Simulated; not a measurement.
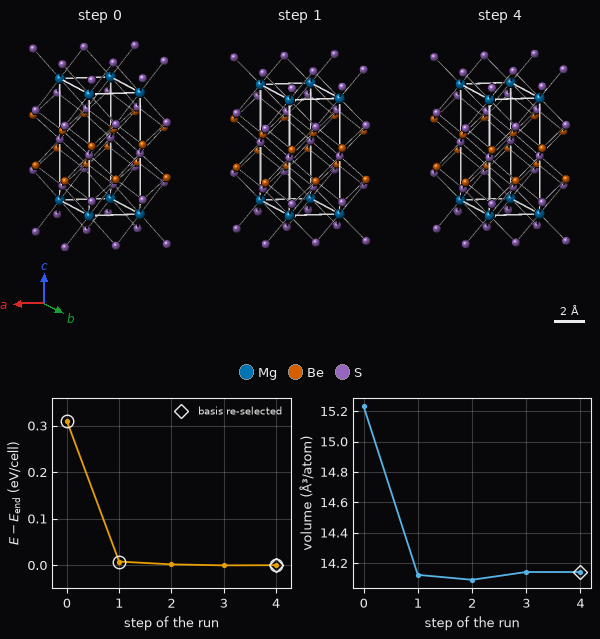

Frames of a relaxation of a crystal of MgBe2S3 (a generated structure, set up in P-3m1) (coarse preliminary run), marked on the history of the run. A ball-and-stick model of the cell of the calculation, seen from a free direction.

All numbers below come from DFT PBE, scalar-relativistic, plane waves, PAW.

Input
```yaml
crystal:
  lattice:
    - [3.45184045, 0.0, 0.0]
    - [-1.72592022, 2.98938152, 0.0]
    - [0.0, 0.0, 8.8564487]
  atoms:
    - { symbol: Mg, position: [0.0, 0.0, 0.0] }
    - { symbol: Be, position: [0.33333333, 0.66666667, 0.661825] }
    - { symbol: Be, position: [0.66666667, 0.33333333, 0.338175] }
    - { symbol: S, position: [0.33333333, 0.66666667, 0.20810699] }
    - { symbol: S, position: [0.0, 0.0, 0.5] }
    - { symbol: S, position: [0.66666667, 0.33333333, 0.79189301] }
basis:
  ecutwfc: 420
kpoints:
  mp_grid: { grid: [6, 6, 2] }
hamiltonian:
  xc: pbe
scf:
  occupations: { method: gaussian, width: 0.1 }
  lower_state_search: "off"
output:
  forces: true
  stress: true
  eigenvalues: true
relax:
  adjacent_minimum: "off"
  f_tol: 0.04
  max_steps: 70
  cell: { stress_tol: 0.4 }
```

Launched with:
```bash
dft run input.yaml --threads 1 --pin off --max-ram 2560MiB --backend cpu --events-out ev --progress --plain --runs-dir out
```

Describe the path.

The largest moves relative to the cell, 0.13 Å, are those of S4 and S6. S4 goes along −c. By element the largest moves are S 0.13 Å, Be 0.02 Å. Mg stays in place. Cell: a = b 3.452 → 3.406 Å (−1.3 %), c 8.856 → 8.448 Å (−4.6 %). Volume −7.2 %. Near-neighbour distances that change, for instance: Mg1–S4 2.715 → 2.556 Å, Be2–S5 2.455 → 2.383 Å, Be2–S6 2.302 → 2.327 Å. Among the angles between lasting bonds that change: Mg1–S6–Be2 167.3° → 172.6°, S4–Mg1–S4 79.0° → 83.6°, Mg1–S6–Mg1 79.0° → 83.6°. The space group stays P-3m1 (No. 164). The energy falls by 0.310 eV per cell of the calculation in 3 accepted moves (4 points after the start). The largest force component goes from 1 to 0.008 eV/Å. Pressure: −5.71 GPa at the start and 0.02 GPa at the end. At 1 point the geometry stayed and the basis and grid were re-selected for the new cell (energy shift of 0.3 meV per cell of the calculation at most each time). Energy changes below include the shifts from bases selected anew. From step 0 to 1: S atoms move most (0.12 Å), volume −7.3 %, energy −0.303 eV per cell of the calculation. From step 1 to 4: Be atoms move most (0.03 Å), volume +0.1 %, energy −7.8 meV per cell of the calculation.

Timing: the PBE cell relaxation behind this (6 atoms in its input) took 9.5 s (wall time) on one thread of Arm Neoverse V1, with a peak memory of 0.34 GiB. The host was shared, so the time is rough. The program was a development build.
